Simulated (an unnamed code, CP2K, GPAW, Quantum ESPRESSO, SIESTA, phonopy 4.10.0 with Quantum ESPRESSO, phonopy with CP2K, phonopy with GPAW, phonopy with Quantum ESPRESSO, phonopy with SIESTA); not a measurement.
# Cs3SBr (Pm-3m): zone-centre modes from displaced atoms, part 2 of 3

Wanted: relaxed cell and Γ modes of Cs3SBr (Pm-3m), from more than one program.

unnamed code; DFT PBE, scalar-relativistic, plane waves, PAW (first level; the others are named where they enter).

So far. Step 3 (Relaxing the cell and atoms): Little changed from the start: no atom moved by 0.005 Å and no cell edge by 0.1 %. Step 4 (Tight relaxation): The pressure is down to 3.5e-4 GPa, small enough for phonons. The relaxed cell has a = 6.655 Å (conventional setting).

The structure was built from a prototype and need not be the compound's stable phase.

## 5. Reference phonons by linear response

Linear response needs no supercell and no finite shift, so it serves as the reference. The response to a field is asked too, for the Born charges and infrared strengths.

The input, input.yaml:

```yaml
crystal:
  lattice:
    - [6.6549634967, 0.0, 0.0]
    - [0.0, 6.6549634967, 0.0]
    - [0.0, 0.0, 6.6549634967]
  atoms:
    - { symbol: Br, position: [0.0, 0.0, 0.0] }
    - { symbol: S, position: [0.5, 0.5, 0.5] }
    - { symbol: Cs, position: [0.5, 0.5, 0.0] }
    - { symbol: Cs, position: [0.5, 0.0, 0.5] }
    - { symbol: Cs, position: [0.0, 0.5, 0.5] }
kpoints:
  mp_grid: { grid: [4, 4, 4] }
hamiltonian:
  xc: pbe
scf:
  occupations: { method: fixed }
output:
  eigenvalues: true
phonons:
  method: dfpt
  dielectric: true
  rigid_motions: translations
```

Command:

```bash
dft run input.yaml --threads 2 --pin off --max-ram 5120MiB --backend cpu --events-out ev --progress --plain --runs-dir out
```

Numbers of over 12 decimals in the logs are rounded to 6 here.

The log of the run:

```text
[...]
Crystal: 5 atoms, lattice volume = 294.739 Å³
Basis set: ecut = 420 eV, 5743 PW (Γ), exchange–correlation on 90×90×90 points (8 copies of the dense FFT grid, shifted against one another)
Bands: 25, of which v1, the nominal top of the filled ones, is band 20 counted from 1 (19 counted from 0)
Symmetry: 48 space group operations
k-points: 30 of 64 (irreducible under 2 space group operations, time reversal used)
[...]
SCF iter   1: F=—  HF=-20703.523303 eV  |F-HF|=—  |Δ(HF+E_count)|=         —  Δρ=2.23e-3  dr2=4.59e-2  ethr=1.77e-3  ⟨swp⟩=5.3  Hψ=3142  notcnv=0  defer=62
[...]
SCF iter   9: F=-20703.509938 eV  HF=-20703.509938 eV  |F-HF|=2.55e-11  |Δ(HF+E_count)|=   1.77e-9  Δρ=6.23e-8  dr2=1.87e-11  ethr=1.00e-12  ⟨swp⟩=16.5  Hψ=6324  notcnv=0
SCF 1 converged in 9 iterations: F = -20703.509938 eV  dr2 = 1.87e-11
[...]
DFPT response loops at Γ: preconditioner auto → none (the input reference at scf.mixing.eps_inf says where Resta's filter doesn't serve); β = 0.50; Broyden in place of MSR1
── the response to a field inside a basis, on 6×6×6 k-points: an SCF that follows is theirs, and a resumed run solves both again ──
Bands: 21, of which v1, the nominal top of the filled ones, is band 20 counted from 1 (19 counted from 0)
k-points: 10 of 216
[...]
Eigensolver: Dense (10 Hₖ)
SCF iter   1: F=—  HF=-20703.499213 eV  |F-HF|=—  |Δ(HF+E_count)|=         —  Δρ=6.80e-5  dr2=8.19e-6  ethr=1.00e-1
[...]
SCF iter   4: F=-20703.499218 eV  HF=-20703.499218 eV  |F-HF|=8.33e-9  |Δ(HF+E_count)|=   1.01e-7  Δρ=1.46e-6  dr2=8.84e-9  ethr=4.77e-10
SCF 1 converged in 4 iterations: F = -20703.499218 eV  dr2 = 8.84e-9
[...]
SCF converged after 9 iterations
Free energy (F): -20703.509938 eV
[...]
Internal energy: -20703.509938 eV  (E = F + TS)
E sigma→0 (E₀):  -20703.509938 eV
Fermi energy:    2.662350 eV
[...]
--- Band table (eV; the first three rows and the last of 30) ---
  k-point 0: bands = [... 16 lower, 0.4742, 2.6624, 2.6624, 2.6624, 3.7548, 5.2113, 5.2113, 5.6722, ... 1 higher]
  k-point 1: bands = [... 16 lower, 0.4619, 2.1684, 2.6157, 2.6157, 4.1746, 5.3439, 5.5329, 5.7929, ... 1 higher]
  k-point 2: bands = [... 16 lower, 0.4497, 1.7519, 2.5728, 2.5728, 4.9320, 5.1322, 5.9630, 6.0691, ... 1 higher]
  k-point 29: bands = [... 16 lower, 0.4428, 1.5633, 1.5633, 1.5633, 5.3629, 5.9367, 5.9367, 5.9367, ... 1 higher]
--- Phonons (Γ-DFPT): 4 representative perturbations + reference, on 30 of 64 k-points (Σ response iterations 12) ---
  k mesh reduced under 2 symmetry operations, with k and −k counted as one. Each operation leaves every solved perturbation unchanged. A smaller set is not considered because the run solves the response to a homogeneous field
  ASR residual: 1.679e-4 → 0.000e0 eV/Å²; symmetrization residual: 4.369e-6 eV/Å²
  ASR residual per site (eV/Å²): 8.13e-5 1.68e-4 1.70e-5 1.70e-5 1.70e-5
  Γ frequencies (cm⁻¹): -36.66 -36.66 -36.66 -21.00 -21.00 -21.00 0.00 0.00 0.00 45.09 45.09 45.09 139.74 139.74 139.74
  ε∞ (high-frequency dielectric tensor):
        2.700266     0.000000    -0.000000
        0.000000     2.700266     0.000000
       -0.000000     0.000000     2.700266
  softest optical mode at Γ: -36.66 cm⁻¹; the repairs (sum rule, projections) moved no ω² at Γ by more than (1.41 cm⁻¹)²
  Born effective charges Z* (e; rows j = field, columns β = displacement):
    site 0:
        -1.31533   -0.00000   -0.00000
         0.00000   -1.31533    0.00000
        -0.00000    0.00000   -1.31533
    site 1:
        -2.41135    0.00000    0.00000
         0.00000   -2.41135    0.00000
         0.00000    0.00000   -2.41135
    site 2:
         0.98053   -0.00000    0.00000
         0.00000    0.98053    0.00000
        -0.00000    0.00000    1.76561
    site 3:
         0.98053   -0.00000   -0.00000
        -0.00000    1.76561    0.00000
         0.00000    0.00000    0.98053
    site 4:
         1.76561    0.00000   -0.00000
         0.00000    0.98053    0.00000
        -0.00000    0.00000    0.98053
  Z* charge neutrality: 7.293e-3 e pre-enforcement
  solved inside a basis spanned on kpoints, on 6×6×6 k-points, its susceptibility summed on 8×8×8: ε∞ is read to err by 8.8e-3, Z* by 2.1e-2 e (field_mesh: kpoints solves on kpoints); Z* is corrected for what the basis lacks
  optical modes at Γ without the LO–TO term, one row a degenerate level:
      ω (cm⁻¹)  modes    IR ((D/Å)²/amu)
        -36.66      3             3.3892
        -21.00      3             0.0000
         45.09      3             0.1684
        139.74      3            13.1185
  optical modes at Γ + LO–TO along q̂ = [1.0000, 0.0000, 0.0000]:
      ω (cm⁻¹)  modes    IR ((D/Å)²/amu)
        -36.66      2             2.2595
        -21.00      3             0.0000
         20.73      1             0.3542
         45.09      2             0.1123
         47.06      1             0.0775
        139.74      2             8.7456
        180.19      1             5.1270
  optical modes at Γ + LO–TO along q̂ = [0.0000, 1.0000, 0.0000]:
      ω (cm⁻¹)  modes    IR ((D/Å)²/amu)
        -36.66      2             2.2595
        -21.00      3             0.0000
         20.73      1             0.3542
         45.09      2             0.1123
         47.06      1             0.0775
        139.74      2             8.7456
        180.19      1             5.1270
  optical modes at Γ + LO–TO along q̂ = [0.0000, 0.0000, 1.0000]:
      ω (cm⁻¹)  modes    IR ((D/Å)²/amu)
        -36.66      2             2.2595
        -21.00      3             0.0000
         20.73      1             0.3542
         45.09      2             0.1123
         47.06      1             0.0775
        139.74      2             8.7456
        180.19      1             5.1270
```

Elapsed: 89 s, on 2 threads of Arm Neoverse V2, shared host; peak memory 1.5 GiB; 2.9 min of CPU time.

Numbers from this step:

| Quantity | Value |
| --- | --- |
| sum-rule residual before enforcement | 1.68e-4 eV/Å² |
| miss of the charge sum rule | 0.007293 e |
| estimated error of the dielectric tensor | 0.008850 |
| estimated error of the Born charges | 0.02109 e |
| highest optical zone-centre mode (no LO-TO term) | 139.7 cm⁻¹ |
| lowest optical zone-centre mode | -36.66 cm⁻¹ |
| mean high-frequency dielectric constant | 2.700 |
| largest Born charge in size (third of the trace) | 2.411 e |
| highest mode moved by the LO-TO term | 180.2 cm⁻¹ |

No LO-TO term; unit eigenvectors of the mass-weighted matrix. The modes at Γ (shares of kinetic energy by element, %) (negative means imaginary):

```tsv
mode	frequency (cm⁻¹)	symmetry	Br %	S %	Cs %
1	-36.7	T1u	67	1	32
2	-36.7	T1u	67	1	32
3	-36.7	T1u	67	1	32
4	-21.0	T2u	0	0	100
5	-21.0	T2u	0	0	100
6	-21.0	T2u	0	0	100
7	0.0	T1u	16	6	78
8	0.0	T1u	16	6	78
9	0.0	T1u	16	6	78
10	45.1	T1u	18	16	66
11	45.1	T1u	18	16	66
12	45.1	T1u	18	16	66
13	139.7	T1u	0	76	24
14	139.7	T1u	0	76	24
15	139.7	T1u	0	76	24
```

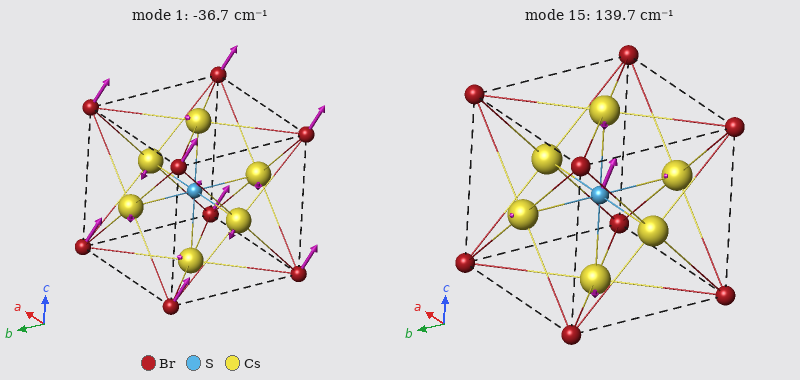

Displacement patterns of modes 1 and 15 at Γ; arrows are exaggerated. Some periodic images of atoms are drawn too.

Transverse modes; imaginary modes left out. Infrared lines, with heights relative to the strongest:

```tsv
position (cm⁻¹)	label	IR intensity ((D/Å)²/amu), degenerate modes summed, relative
45	T1u	1.3
140	T1u	100
```

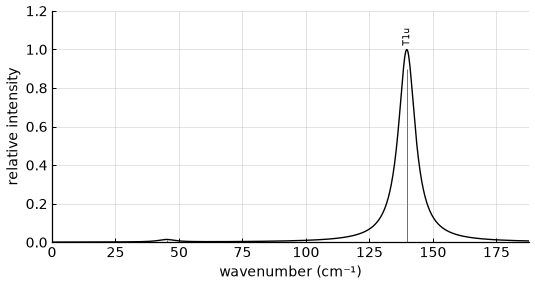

The infrared spectrum, broadened with Lorentzians of width 8 cm⁻¹; bars mark the lines.

The lowest optical mode at Γ is imaginary, 37i cm⁻¹.

## 6. Forces on displaced atoms, Quantum ESPRESSO PBE

At the zone centre all cells move alike, so single atoms of the unit cell are moved, by 0.02 Å along the few directions that symmetry leaves unlike. Plane waves with PseudoDojo NC potentials: the basis doesn't move with the atoms and converges with the cutoff.

This step: DFT PBE, scalar-relativistic, plane waves, PseudoDojo norm-conserving pseudopotentials (Quantum ESPRESSO 7.5).

The input, forces.py:

```python
import os
import numpy as np
from ase.io import read, write
from ase.calculators.espresso import Espresso, EspressoProfile
from glob import glob

def calculator(label):
    return Espresso(profile=EspressoProfile(command='mpirun -n 2 pw.x -nk 2', pseudo_dir=os.path.abspath('pseudo')), directory=label,
                    pseudopotentials={'Br': 'Br.upf', 'S': 'S.upf', 'Cs': 'Cs.upf'}, kpts=(4, 4, 4),
                    input_data=dict(ecutwfc=43.0, ecutrho=172.0, occupations='smearing', smearing='gaussian', degauss=0.002, conv_thr=1e-10,
                                    mixing_beta=0.7, electron_maxstep=200, tprnfor=True, tstress=False))

forces = []
for name in sorted(glob('POSCAR-*')):
    atoms = read(name, format='vasp')
    atoms.calc = calculator(name.replace('POSCAR', 'disp'))
    forces.append(atoms.get_forces())
    print(name, 'energy', round(atoms.get_potential_energy(), 6), 'eV  largest force', round(float(abs(forces[-1]).max()), 5), 'eV/A', flush=True)
np.save('forces.npy', np.array(forces))
```

The input, POSCAR:

```
Br S  Cs
 1.0000000000000000
     6.6549634966941138   -0.0000000000000000   -0.0000000000000000
    -0.0000000000000000    6.6549634966941138    0.0000000000000000
    -0.0000000000000000    0.0000000000000000    6.6549634966941138
 Br  S   Cs 
   1   1   3
Direct
  0.0000000000000000 -0.0000000000000000  0.0000000000000000
  0.4999999999999999  0.4999999999999999  0.4999999999999999
  0.4999999999999999  0.4999999999999999  0.0000000000000000
  0.4999999999999999  0.0000000000000000  0.4999999999999999
 -0.0000000000000000  0.4999999999999999  0.4999999999999999
```

The input, displace.py:

```python
import phonopy
from phonopy.interface.calculator import read_crystal_structure, write_supercells_with_displacements

cell, info = read_crystal_structure('POSCAR', interface_mode='vasp')
ph = phonopy.Phonopy(cell, supercell_matrix=[1, 1, 1], primitive_matrix='P')
ph.generate_displacements(distance=0.02)
write_supercells_with_displacements('vasp', ph.supercell, ph.supercells_with_displacements)
ph.save('phonopy_disp.yaml')
print(len(ph.supercells_with_displacements), 'displaced supercells of', len(ph.supercell), 'atoms')
```

Command:

```bash
python displace.py
python forces.py
```

The log of the run:

```text
POSCAR-001 energy -2641.841813 eV  largest force 0.00499 eV/A
POSCAR-002 energy -2641.841424 eV  largest force 0.03676 eV/A
POSCAR-003 energy -2641.841524 eV  largest force 0.03823 eV/A
```

The largest force components lie between 0.0050 and 0.038 eV/Å; forces this small want a tight SCF.

## 7. From forces to phonons, Quantum ESPRESSO PBE

Forces over shifts give the constants, symmetry fills in the rest, and the drift of the forces is removed so that the acoustic modes vanish at Γ.

The input, phonons.py:

```python
import numpy as np
import phonopy

ph = phonopy.load('phonopy_disp.yaml', produce_fc=False, is_nac=False)
f = np.load('forces.npy')
ph.forces = f - f.mean(axis=1, keepdims=True)
ph.produce_force_constants()
ph.symmetrize_force_constants()
ph.run_qpoints([[0, 0, 0]])
print('THz', np.round(ph.qpoints.frequencies[0], 3))
ph.set_irreps([0, 0, 0], degeneracy_tolerance=0.05)
ph.show_irreps()
```

Command:

```bash
python phonons.py
```

The log of the run:

```text
THz [-1.1   -1.1   -1.1   -0.629 -0.629 -0.629 -0.     0.     0.     1.355
  1.355  1.355  4.187  4.187  4.187]

-------------------------------
  Irreducible representations
-------------------------------
q-point: [0. 0. 0.]
Point group: m-3m
Point group at q-point: m-3m

Original rotation matrices:

     1         2         3         4         5         6
 --------  --------  --------  --------  --------  --------
  1  0  0  -1  0  0   0 -1  0   0  1  0  -1  0  0   1  0  0
  0  1  0   0 -1  0   1  0  0  -1  0  0   0 -1  0   0  1  0
  0  0  1   0  0 -1   0  0  1   0  0 -1   0  0  1   0  0 -1

     7         8         9        10        11        12
 --------  --------  --------  --------  --------  --------
  0  1  0   0 -1  0   1  0  0  -1  0  0   0 -1  0   0  1  0
 -1  0  0   1  0  0   0 -1  0   0  1  0  -1  0  0   1  0  0
  0  0  1   0  0 -1   0  0 -1   0  0  1   0  0 -1   0  0  1

    13        14        15        16        17        18
 --------  --------  --------  --------  --------  --------
 -1  0  0   1  0  0   0  1  0   0 -1  0   0  0  1   0  0 -1
  0  1  0   0 -1  0   1  0  0  -1  0  0   1  0  0  -1  0  0
  0  0 -1   0  0  1   0  0 -1   0  0  1   0  1  0   0 -1  0

    19        20        21        22        23        24
 --------  --------  --------  --------  --------  --------
  0  0  1   0  0 -1   0  0  1   0  0 -1   0  0  1   0  0 -1
  0 -1  0   0  1  0  -1  0  0   1  0  0   0  1  0   0 -1  0
  1  0  0  -1  0  0   0 -1  0   0  1  0  -1  0  0   1  0  0

    25        26        27        28        29        30
 --------  --------  --------  --------  --------  --------
  0  0 -1   0  0  1   0  0 -1   0  0  1   0  0 -1   0  0  1
  1  0  0  -1  0  0   0 -1  0   0  1  0  -1  0  0   1  0  0
  0 -1  0   0  1  0  -1  0  0   1  0  0   0  1  0   0 -1  0

    31        32        33        34        35        36
 --------  --------  --------  --------  --------  --------
  0  0 -1   0  0  1   0  1  0   0 -1  0   1  0  0  -1  0  0
[...]
37        38        39        40        41        42
 --------  --------  --------  --------  --------  --------
[...]
43        44        45        46        47        48
 --------  --------  --------  --------  --------  --------
[...]
Transformation matrix:

 1.000  0.000  0.000
 0.000  1.000  0.000
 0.000  0.000  1.000

Rotation matrices after transformation matrix:

     E         i        C4        S4       C4^2       sgh
 --------  --------  --------  --------  --------  --------
[...]
C4        S4       C4^2       sgh       C2        sgd
 --------  --------  --------  --------  --------  --------
[...]
C4^2       sgh       C2        sgd       C3        S6
 --------  --------  --------  --------  --------  --------
[...]
C2        sgd       C3        S6        C4        S4
 --------  --------  --------  --------  --------  --------
[...]
C3        S6        C2        sgd       C3        S6
 --------  --------  --------  --------  --------  --------
[...]
C4        S4        C3        S6        C4        S4
 --------  --------  --------  --------  --------  --------
[...]
0  1  0   0 -1  0   0  0  1   0  0 -1   0  0  1   0  0 -1
  1  0  0  -1  0  0   1  0  0  -1  0  0   0 -1  0   0  1  0

    C3        S6        C2        sgd       C3        S6
 --------  --------  --------  --------  --------  --------
  0 -1  0   0  1  0  -1  0  0   1  0  0   0 -1  0   0  1  0
  0  0  1   0  0 -1   0  0  1   0  0 -1   0  0 -1   0  0  1
 -1  0  0   1  0  0   0  1  0   0 -1  0   1  0  0  -1  0  0

    C2        sgd       C3        S6        C4        S4
 --------  --------  --------  --------  --------  --------
 -1  0  0   1  0  0   0  1  0   0 -1  0   1  0  0  -1  0  0
  0  0 -1   0  0  1   0  0 -1   0  0  1   0  0 -1   0  0  1
  0 -1  0   0  1  0  -1  0  0   1  0  0   0  1  0   0 -1  0

Character table:

  1 (  -1.100): T1u
    ( 3,   0.0) ( 3, 180.0) ( 1,   0.0) ( 1, 180.0) ( 1, 180.0) ( 1,   0.0)
    ( 1,   0.0) ( 1, 180.0) ( 1, 180.0) ( 1,   0.0) ( 1, 180.0) ( 1,   0.0)
    ( 1, 180.0) ( 1,   0.0) ( 1, 180.0) ( 1,   0.0) ( 0,   0.0) ( 0,   0.0)
    ( 1, 180.0) ( 1,   0.0) ( 0,   0.0) ( 0,   0.0) ( 1,   0.0) ( 1, 180.0)
    ( 0,   0.0) ( 0,   0.0) ( 1, 180.0) ( 1,   0.0) ( 0,   0.0) ( 0,   0.0)
    ( 1,   0.0) ( 1, 180.0) ( 0,   0.0) ( 0,   0.0) ( 1,   0.0) ( 1, 180.0)
    ( 0,   0.0) ( 0,   0.0) ( 1, 180.0) ( 1,   0.0) ( 0,   0.0) ( 0,   0.0)
    ( 1, 180.0) ( 1,   0.0) ( 0,   0.0) ( 0,   0.0) ( 1,   0.0) ( 1, 180.0)

  4 (  -0.629): T2u
    ( 3,   0.0) ( 3, 180.0) ( 1, 180.0) ( 1,   0.0) ( 1, 180.0) ( 1,   0.0)
    ( 1, 180.0) ( 1,   0.0) ( 1, 180.0) ( 1,   0.0) ( 1,   0.0) ( 1, 180.0)
    ( 1, 180.0) ( 1,   0.0) ( 1,   0.0) ( 1, 180.0) ( 0,   0.0) ( 0,   0.0)
    ( 1,   0.0) ( 1, 180.0) ( 0,   0.0) ( 0,   0.0) ( 1, 180.0) ( 1,   0.0)
    ( 0,   0.0) ( 0,   0.0) ( 1,   0.0) ( 1, 180.0) ( 0,   0.0) ( 0,   0.0)
    ( 1, 180.0) ( 1,   0.0) ( 0,   0.0) ( 0,   0.0) ( 1, 180.0) ( 1,   0.0)
    ( 0,   0.0) ( 0,   0.0) ( 1,   0.0) ( 1, 180.0) ( 0,   0.0) ( 0,   0.0)
    ( 1,   0.0) ( 1, 180.0) ( 0,   0.0) ( 0,   0.0) ( 1, 180.0) ( 1,   0.0)

  7 (  -0.000): T1u
[...]
10 (   1.355): T1u
[...]
13 (   4.187): T1u
    ( 3,   0.0) ( 3, 180.0) ( 1,   0.0) ( 1, 180.0) ( 1, 180.0) ( 1,   0.0)
    ( 1,   0.0) ( 1, 180.0) ( 1, 180.0) ( 1,   0.0) ( 1, 180.0) ( 1,   0.0)
    ( 1, 180.0) ( 1,   0.0) ( 1, 180.0) ( 1,   0.0) ( 0,   0.0) ( 0,   0.0)
    ( 1, 180.0) ( 1,   0.0) ( 0,   0.0) ( 0,   0.0) ( 1,   0.0) ( 1, 180.0)
    ( 0,   0.0) ( 0,   0.0) ( 1, 180.0) ( 1,   0.0) ( 0,   0.0) ( 0,   0.0)
    ( 1,   0.0) ( 1, 180.0) ( 0,   0.0) ( 0,   0.0) ( 1,   0.0) ( 1, 180.0)
    ( 0,   0.0) ( 0,   0.0) ( 1, 180.0) ( 1,   0.0) ( 0,   0.0) ( 0,   0.0)
    ( 1, 180.0) ( 1,   0.0) ( 0,   0.0) ( 0,   0.0) ( 1,   0.0) ( 1, 180.0)
```

Worked out from the results:

- lowest optical zone-centre mode: -36.68 cm⁻¹

No LO-TO term; unit eigenvectors of the mass-weighted matrix. Modes at Γ, with each element's share of the kinetic energy (negative means imaginary):

```tsv
mode	frequency (cm⁻¹)	symmetry	Br %	S %	Cs %
1	-36.7	T1u	67	1	32
2	-36.7	T1u	67	1	32
3	-36.7	T1u	67	1	32
4	-21.0	T2u	0	0	100
5	-21.0	T2u	0	0	100
6	-21.0	T2u	0	0	100
7	0.0	T1u	16	6	78
8	0.0	T1u	16	6	78
9	0.0	T1u	16	6	78
10	45.2	T1u	18	16	66
11	45.2	T1u	18	16	66
12	45.2	T1u	18	16	66
13	139.7	T1u	0	76	23
14	139.7	T1u	0	76	23
15	139.7	T1u	0	76	23
```

The highest optical mode goes from 139.7 cm⁻¹ in the first level to 139.7 cm⁻¹ in the same cell.

## 8. The two compared: unnamed-code PBE and Quantum ESPRESSO PBE PseudoDojo 43

Modes are matched by rank at each shared wavevector, so modes of unlike symmetry can be paired where their order differs.

Numbers from this step:

```yaml
root_mean_square_difference: 0.06 cm⁻¹
largest_difference: 0.09 cm⁻¹
```

Mode numbers are those of the first run; the acoustic modes at Γ are left out. Frequencies side by side, by row:

```tsv
q (reciprocal lattice)	mode	unnamed-code PBE (cm⁻¹)	Quantum ESPRESSO PBE PseudoDojo 43 (cm⁻¹)
0 0 0	1	-36.66	-36.68
0 0 0	2	-36.66	-36.68
0 0 0	3	-36.66	-36.68
0 0 0	4	-21	-20.98
0 0 0	5	-21	-20.98
0 0 0	6	-21	-20.98
0 0 0	10	45.09	45.18
0 0 0	11	45.09	45.18
0 0 0	12	45.09	45.18
0 0 0	13	139.7	139.7
0 0 0	14	139.7	139.7
0 0 0	15	139.7	139.7
```

The largest difference on the solved modes is 0.09 cm⁻¹, 0.064 % of the first level's highest frequency.

## 9. Displaced cells, GPAW PBE

Plane waves don't move with the atoms and converge with the cutoff; the PAW setups add fixed atomic parts.

This step: DFT PBE, scalar-relativistic, plane waves, GPAW PAW setups (GPAW 26.7.0).

The input, forces.py:

```python
import os
import numpy as np
from ase.io import read, write
from gpaw import GPAW, PW, FermiDirac
from glob import glob
from ase.parallel import parprint, world

def calculator(label):
    return GPAW(mode=PW(400), xc='PBE', kpts={'size': (4, 4, 4), 'gamma': True}, occupations=FermiDirac(0.01),
                convergence={'forces': 1e-4, 'density': 1e-7}, maxiter=200, txt=label + '.txt')

forces = []
for name in sorted(glob('POSCAR-*')):
    atoms = read(name, format='vasp')
    atoms.calc = calculator(name.replace('POSCAR', 'disp'))
    forces.append(atoms.get_forces())
    parprint(name, 'energy', round(atoms.get_potential_energy(), 6), 'eV  largest force', round(float(abs(forces[-1]).max()), 5), 'eV/A', flush=True)
if world.rank == 0:
    np.save('forces.npy', np.array(forces))
```

POSCAR is that of step 6.

displace.py is that of step 6.

Command:

```bash
python displace.py
mpirun -n 2 gpaw python forces.py
```

The log of the run:

```text
POSCAR-001 energy -14.129722 eV  largest force 0.005 eV/A
POSCAR-002 energy -14.129323 eV  largest force 0.03824 eV/A
POSCAR-003 energy -14.129425 eV  largest force 0.03938 eV/A
```

The largest force components lie between 0.005 and 0.039 eV/Å.

(Part 2 of 3 ends here.)

[Host names and launcher messages were left out of these logs when they were recorded.]

[Logs are printed without paths, hosts, clocks, repeated set-up lines and the standing remarks that a program may print on its own settings, such as how far it seeks lower states.]

[Hosts, paths, dates, database ids (printed as entryN), source tags and the programs' standing remarks are cut or masked in the printed files.]
